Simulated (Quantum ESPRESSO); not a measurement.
## Projected density-of-states run of TbO (part 1 of 2)

TbO (P-6m2, 2 atoms in the cell), computed with Kohn-Sham DFT of a periodic cell, PBE, DFT+U, JTH 2.0 PBE, spin-polarised (Quantum ESPRESSO 7.5).

The structure was built on a prototype by a generator; it need not be a known phase.

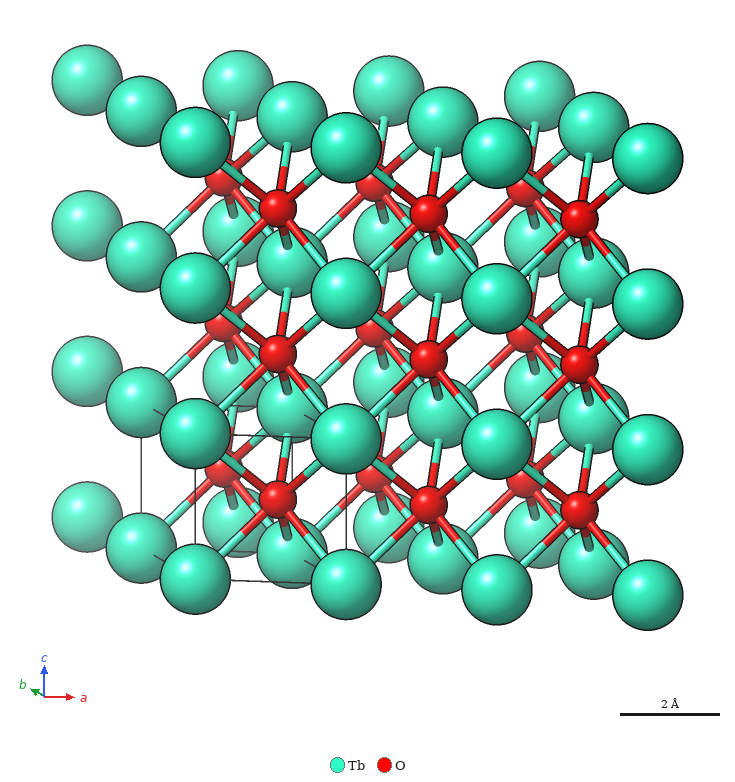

Fig. 1: The structure (ball-and-stick view of the cell of the calculation, repeated 3 × 2 × 3, seen slightly off an axis). Near neighbours in the crystal (not all of them lie inside the picture): Tb has 6 O at 2.34 Å; O has 6 Tb at 2.34 Å.

### Summary

| quantity | value |
| --- | --- |
| outcome | converged |
| space group (tolerance 0.01 Å) | P-6m2 (187) |
| electrons treated | 25 |
| free energy | −10483.7724 eV |
| Fermi energy | 21.557 eV |
| gap on the k-point mesh | none (metallic) |
| net moment of the cell | 5.98 μB |
| integrated absolute moment | 6.01 μB |
| largest force (length of the vector) | 0.107 eV/Å |
| hardware | 1 thread of Arm Neoverse V1, 24 GiB of memory available, shared host |
| wall time | 11 min |
| peak memory | 0.23 GiB |

### Notes

Points of doubt noted for this run: coarse mesh. The k-point mesh is coarse for a cell of this size, so the results may not be converged. DFT+U on an f shell has many self-consistent states, and spin–orbit coupling is left out here.

### The input
```
&CONTROL
  calculation = 'scf'
  prefix = 'pwscf'
  outdir = './tmp'
  pseudo_dir = './pseudo'
  tprnfor = .true.
  disk_io = 'low'
/
&SYSTEM
  ibrav = 0
  nat = 2
  ntyp = 2
  ecutwfc = 50
  ecutrho = 300
  nbnd = 22
  occupations = 'smearing'
  smearing = 'gaussian'
  degauss = 0.00367493
  nspin = 2
  starting_magnetization(1) = 0.3158
  starting_magnetization(2) = 0
  nosym = .true.
/
&ELECTRONS
  conv_thr = 8d-08
  electron_maxstep = 120
  mixing_beta = 0.3
  mixing_ndim = 12
  startingpot = 'file'
/
ATOMIC_SPECIES
Tb   158.9254 Tb.GGA_PBE-JTH.UPF
O     15.9990 O.GGA_PBE-JTH.UPF
CELL_PARAMETERS angstrom
   3.0933254600    0.0000000000    0.0000000000
  -1.5466627300    2.6788984300    0.0000000000
   0.0000000000    0.0000000000    3.0189323900
ATOMIC_POSITIONS crystal
Tb     0.0000000000    0.0000000000    0.0000000000
O      0.6666666667    0.3333333333    0.5000000000
K_POINTS automatic
5 5 4 0 0 0
HUBBARD {ortho-atomic}
U Tb-4f 2.0
```

### File nscf.in
```
&CONTROL
  calculation = 'nscf'
  prefix = 'pwscf'
  outdir = './tmp'
  pseudo_dir = './pseudo'
  disk_io = 'low'
/
&SYSTEM
  ibrav = 0
  nat = 2
  ntyp = 2
  ecutwfc = 50
  ecutrho = 300
  nbnd = 22
  occupations = 'tetrahedra_opt'
  nspin = 2
  starting_magnetization(1) = 0.3158
  starting_magnetization(2) = 0
  nosym = .true.
/
&ELECTRONS
  conv_thr = 1d-08
  electron_maxstep = 120
  mixing_beta = 0.3
  mixing_ndim = 12
  startingpot = 'file'
/
ATOMIC_SPECIES
Tb   158.9254 Tb.GGA_PBE-JTH.UPF
O     15.9990 O.GGA_PBE-JTH.UPF
CELL_PARAMETERS angstrom
   3.0933254600    0.0000000000    0.0000000000
  -1.5466627300    2.6788984300    0.0000000000
   0.0000000000    0.0000000000    3.0189323900
ATOMIC_POSITIONS crystal
Tb     0.0000000000    0.0000000000    0.0000000000
O      0.6666666667    0.3333333333    0.5000000000
K_POINTS automatic
8 8 6 0 0 0
HUBBARD {ortho-atomic}
U Tb-4f 2.0
```

### File projwfc.in
```
&PROJWFC
  prefix = 'pwscf'
  outdir = './tmp'
  filpdos = 'p'
  Emin = 7
  Emax = 32
  DeltaE = 0.05
/
```

### File start.in
```
&CONTROL
  calculation = 'scf'
  prefix = 'pwscf'
  outdir = './tmp'
  pseudo_dir = './pseudo'
  disk_io = 'nowf'
/
&SYSTEM
  ibrav = 0
  nat = 2
  ntyp = 2
  ecutwfc = 50
  ecutrho = 300
  nbnd = 22
  occupations = 'smearing'
  smearing = 'gaussian'
  degauss = 0.00367493
  nspin = 2
  starting_magnetization(1) = 0.3158
  starting_magnetization(2) = 0
  nosym = .true.
/
&ELECTRONS
  conv_thr = 8d-08
  electron_maxstep = 1
  mixing_beta = 0.3
  mixing_ndim = 12
  scf_must_converge = .false.
/
ATOMIC_SPECIES
Tb   158.9254 Tb.GGA_PBE-JTH.UPF
O     15.9990 O.GGA_PBE-JTH.UPF
CELL_PARAMETERS angstrom
   3.0933254600    0.0000000000    0.0000000000
  -1.5466627300    2.6788984300    0.0000000000
   0.0000000000    0.0000000000    3.0189323900
ATOMIC_POSITIONS crystal
Tb     0.0000000000    0.0000000000    0.0000000000
O      0.6666666667    0.3333333333    0.5000000000
K_POINTS automatic
5 5 4 0 0 0
HUBBARD {ortho-atomic}
U Tb-4f 2.0
```

Launch command:
```bash
OMP_NUM_THREADS=1 pw.x -in start.in > start.out
cp occup.txt tmp/pwscf.save/occup.txt
OMP_NUM_THREADS=1 pw.x -in pw.in > pw.out
OMP_NUM_THREADS=1 pw.x -in nscf.in > nscf.out
OMP_NUM_THREADS=1 projwfc.x -in projwfc.in > projwfc.out
```

### Output
```
This program is part of the open-source Quantum ESPRESSO suite
     for quantum simulation of materials; please cite
         "P. Giannozzi et al., J. Phys.:Condens. Matter 21 395502 (2009);
         "P. Giannozzi et al., J. Phys.:Condens. Matter 29 465901 (2017);
         "P. Giannozzi et al., J. Chem. Phys. 152 154105 (2020);
          URL
     in publications or presentations arising from this work. More details at

     file Tb.GGA_PBE-JTH.UPF: wavefunction(s)  5S 6S 5P 0P 5D 0D 4F 0F renormalized
     file O.GGA_PBE-JTH.UPF: wavefunction(s)  0S 2P 0P renormalized

     G-vector sticks info
     --------------------
     sticks:   dense  smooth     PW     G-vecs:    dense   smooth      PW
     Sum         703     475    151                14797     8083    1521

     Using Slab Decomposition

     bravais-lattice index     =            0
     lattice parameter (alat)  =       5.8455  a.u.
     unit-cell volume          =     168.8231 (a.u.)^3
     number of atoms/cell      =            2
     number of atomic types    =            2
     number of electrons       =        25.00
     number of Kohn-Sham states=           22
     kinetic-energy cutoff     =      50.0000  Ry
     charge density cutoff     =     300.0000  Ry
     scf convergence threshold =      8.0E-08
     mixing beta               =       0.3000
     number of iterations used =           12  plain     mixing
     Exchange-correlation= SLA PW PBX PBC
                           (   1   4   3   4   0   0   0)
     Hubbard projectors: ortho-atomic
     Hubbard parameters of DFT+U (Dudarev formulation) in eV:
     U(Tb-4f) =  2.0000

     Internal variables: lda_plus_u =T, lda_plus_u_kind = 0

     Internal variables: orbital_resolved =F, hub_pot_fix =F, apply_U = F

     celldm(1)=   5.845538  celldm(2)=   0.000000  celldm(3)=   0.000000
     celldm(4)=   0.000000  celldm(5)=   0.000000  celldm(6)=   0.000000

     crystal axes: (cart. coord. in units of alat)
               a(1) = (   1.000000   0.000000   0.000000 )
               a(2) = (  -0.500000   0.866025   0.000000 )
               a(3) = (   0.000000   0.000000   0.975950 )

     reciprocal axes: (cart. coord. in units 2 pi/alat)
               b(1) = (  1.000000  0.577350 -0.000000 )
               b(2) = (  0.000000  1.154701  0.000000 )
               b(3) = (  0.000000 -0.000000  1.024642 )

     PseudoPot. # 1 for Tb read from file:
     Tb.GGA_PBE-JTH.UPF
     Pseudo is Projector augmented-wave + core cor, Zval = 19.0
     Generated using ATOMPAW code
     Shape of augmentation charge: SINC**2
     Using radial grid of 1111 points,  8 beta functions with:
                l(1) =   0
                l(2) =   0
                l(3) =   1
                l(4) =   1
                l(5) =   2
                l(6) =   2
                l(7) =   3
                l(8) =   3
     Q(r) pseudized with 0 coefficients

     PseudoPot. # 2 for O  read from file:
     O.GGA_PBE-JTH.UPF
     Pseudo is Projector augmented-wave + core cor, Zval =  6.0
     Generated using ATOMPAW code
     Shape of augmentation charge: SINC**2
     Using radial grid of  943 points,  4 beta functions with:
                l(1) =   0
                l(2) =   0
                l(3) =   1
                l(4) =   1
     Q(r) pseudized with 0 coefficients

     atomic species   valence    mass     pseudopotential
     Tb               19.00   158.92540     Tb( 1.00)
     O                 6.00    15.99900     O ( 1.00)

     Starting magnetic structure
     atomic species   magnetization
     Tb              0.316
     O               0.000

     No symmetry found

   Cartesian axes

     site n.     atom                  positions (alat units)
         1        Tb     tau(   1) = (   0.0000000   0.0000000   0.0000000  )
         2        O      tau(   2) = (   0.5000000   0.2886751   0.4879752  )

     number of k points=    51  Gaussian smearing, width (Ry)=  0.0037
                       cart. coord. in units 2pi/alat
        k(    1) = (   0.0000000   0.0000000   0.0000000), wk =   0.0100000
        k(    2) = (   0.0000000   0.0000000   0.2561605), wk =   0.0200000
        k(    3) = (   0.0000000   0.0000000  -0.5123211), wk =   0.0100000
        k(    4) = (   0.0000000   0.2309401   0.0000000), wk =   0.0200000
        k(    5) = (   0.0000000   0.2309401   0.2561605), wk =   0.0200000
        k(    6) = (   0.0000000   0.2309401  -0.5123211), wk =   0.0200000
        k(    7) = (   0.0000000   0.2309401  -0.2561605), wk =   0.0200000
        k(    8) = (   0.0000000   0.4618802   0.0000000), wk =   0.0200000
        k(    9) = (   0.0000000   0.4618802   0.2561605), wk =   0.0200000
        k(   10) = (   0.0000000   0.4618802  -0.5123211), wk =   0.0200000
        k(   11) = (   0.0000000   0.4618802  -0.2561605), wk =   0.0200000
        k(   12) = (   0.2000000   0.1154701   0.0000000), wk =   0.0200000
        k(   13) = (   0.2000000   0.1154701   0.2561605), wk =   0.0200000
        k(   14) = (   0.2000000   0.1154701  -0.5123211), wk =   0.0200000
        k(   15) = (   0.2000000   0.1154701  -0.2561605), wk =   0.0200000
        k(   16) = (   0.2000000   0.3464102   0.0000000), wk =   0.0200000
        k(   17) = (   0.2000000   0.3464102   0.2561605), wk =   0.0200000
        k(   18) = (   0.2000000   0.3464102  -0.5123211), wk =   0.0200000
        k(   19) = (   0.2000000   0.3464102  -0.2561605), wk =   0.0200000
        k(   20) = (   0.2000000   0.5773503   0.0000000), wk =   0.0200000
        k(   21) = (   0.2000000   0.5773503   0.2561605), wk =   0.0200000
        k(   22) = (   0.2000000   0.5773503  -0.5123211), wk =   0.0200000
        k(   23) = (   0.2000000   0.5773503  -0.2561605), wk =   0.0200000
        k(   24) = (   0.2000000  -0.3464102   0.0000000), wk =   0.0200000
        k(   25) = (   0.2000000  -0.3464102   0.2561605), wk =   0.0200000
        k(   26) = (   0.2000000  -0.3464102  -0.5123211), wk =   0.0200000
        k(   27) = (   0.2000000  -0.3464102  -0.2561605), wk =   0.0200000
        k(   28) = (   0.2000000  -0.1154701   0.0000000), wk =   0.0200000
        k(   29) = (   0.2000000  -0.1154701   0.2561605), wk =   0.0200000
        k(   30) = (   0.2000000  -0.1154701  -0.5123211), wk =   0.0200000
        k(   31) = (   0.2000000  -0.1154701  -0.2561605), wk =   0.0200000
        k(   32) = (   0.4000000   0.2309401   0.0000000), wk =   0.0200000
        k(   33) = (   0.4000000   0.2309401   0.2561605), wk =   0.0200000
        k(   34) = (   0.4000000   0.2309401  -0.5123211), wk =   0.0200000
        k(   35) = (   0.4000000   0.2309401  -0.2561605), wk =   0.0200000
        k(   36) = (   0.4000000   0.4618802   0.0000000), wk =   0.0200000
        k(   37) = (   0.4000000   0.4618802   0.2561605), wk =   0.0200000
        k(   38) = (   0.4000000   0.4618802  -0.5123211), wk =   0.0200000
        k(   39) = (   0.4000000   0.4618802  -0.2561605), wk =   0.0200000
        k(   40) = (   0.4000000   0.6928203   0.0000000), wk =   0.0200000
        k(   41) = (   0.4000000   0.6928203   0.2561605), wk =   0.0200000
        k(   42) = (   0.4000000   0.6928203  -0.5123211), wk =   0.0200000
        k(   43) = (   0.4000000   0.6928203  -0.2561605), wk =   0.0200000
        k(   44) = (   0.4000000  -0.2309401   0.0000000), wk =   0.0200000
        k(   45) = (   0.4000000  -0.2309401   0.2561605), wk =   0.0200000
        k(   46) = (   0.4000000  -0.2309401  -0.5123211), wk =   0.0200000
        k(   47) = (   0.4000000  -0.2309401  -0.2561605), wk =   0.0200000
        k(   48) = (   0.4000000   0.0000000   0.0000000), wk =   0.0200000
        k(   49) = (   0.4000000   0.0000000   0.2561605), wk =   0.0200000
        k(   50) = (   0.4000000   0.0000000  -0.5123211), wk =   0.0200000
        k(   51) = (   0.4000000   0.0000000  -0.2561605), wk =   0.0200000

     Dense  grid:    14797 G-vectors     FFT dimensions: (  36,  36,  32)

     Smooth grid:     8083 G-vectors     FFT dimensions: (  27,  27,  25)

     Generating pointlists ...
     new r_m :   0.3118 (alat units)  1.8228 (a.u.) for type    1
     new r_m :   0.3118 (alat units)  1.8228 (a.u.) for type    2

     The initial density is read from file :
     ./tmp/pwscf.save/charge-density

     STARTING HUBBARD OCCUPATIONS:

     =================== HUBBARD OCCUPATIONS ===================
     ------------------------ ATOM    1 ------------------------
     Tr[ns(  1)] (up, down, total) =   6.00010  1.99990  8.00000
     Atomic magnetic moment for atom   1 =   4.00020
     SPIN  1
     eigenvalues:
       0.000  1.000  1.000  1.000  1.000  1.000  1.000
     eigenvectors (columns):
       0.229  0.372  0.017 -0.395  0.116 -0.794  0.095
       0.377  0.246 -0.371 -0.304 -0.541  0.336  0.401
       0.388 -0.080 -0.364  0.689  0.247 -0.196  0.368
      -0.270  0.436  0.587  0.331 -0.217  0.001  0.485
      -0.711  0.295 -0.597 -0.027  0.163 -0.023  0.153
       0.272  0.577  0.073 -0.056  0.601  0.448 -0.149
      -0.055 -0.428  0.153 -0.404  0.444  0.129  0.643
     occupation matrix ns (before diag.):
       0.948 -0.086 -0.089  0.062  0.162 -0.062  0.013
      -0.086  0.858 -0.146  0.102  0.268 -0.103  0.021
      -0.089 -0.146  0.849  0.105  0.276 -0.106  0.021
       0.062  0.102  0.105  0.927 -0.192  0.073 -0.015
       0.162  0.268  0.276 -0.192  0.495  0.193 -0.039
      -0.062 -0.103 -0.106  0.073  0.193  0.926  0.015
       0.013  0.021  0.021 -0.015 -0.039  0.015  0.997
     SPIN  2
     eigenvalues:
      -0.000 -0.000  0.000  0.000  0.000  1.000  1.000
     eigenvectors (columns):
      -0.157  0.493 -0.249 -0.129  0.437  0.014 -0.681
      -0.357  0.408 -0.518 -0.154 -0.565  0.198  0.237
      -0.348 -0.112  0.057 -0.419 -0.097 -0.823 -0.021
       0.599  0.053 -0.569 -0.226  0.306 -0.230  0.343
      -0.460 -0.001 -0.244  0.646  0.403 -0.207  0.327
       0.282 -0.185 -0.327  0.502 -0.456 -0.306 -0.474
       0.277  0.736  0.421  0.252 -0.131 -0.305  0.177
     occupation matrix ns (before diag.):
       0.463 -0.159  0.003 -0.236 -0.225  0.318 -0.125
      -0.159  0.096 -0.168  0.036  0.036 -0.173 -0.018
       0.003 -0.168  0.678  0.182  0.163  0.262  0.247
      -0.236  0.036  0.182  0.170  0.159 -0.092  0.131
      -0.225  0.036  0.163  0.159  0.149 -0.091  0.121
       0.318 -0.173  0.262 -0.092 -0.091  0.319  0.009
      -0.125 -0.018  0.247  0.131  0.121  0.009  0.124

     Number of occupied Hubbard levels =    8.0000

     Atomic wfc used for Hubbard projectors are orthogonalized

     Starting wfcs are   40 randomized atomic wfcs

     Self-consistent Calculation

     iteration #  1     ecut=    50.00 Ry     beta= 0.30
     Davidson diagonalization with overlap
     c_bands:  1 eigenvalues not converged
     ethr =  1.00E-05,  avg # of iterations = 12.5
```
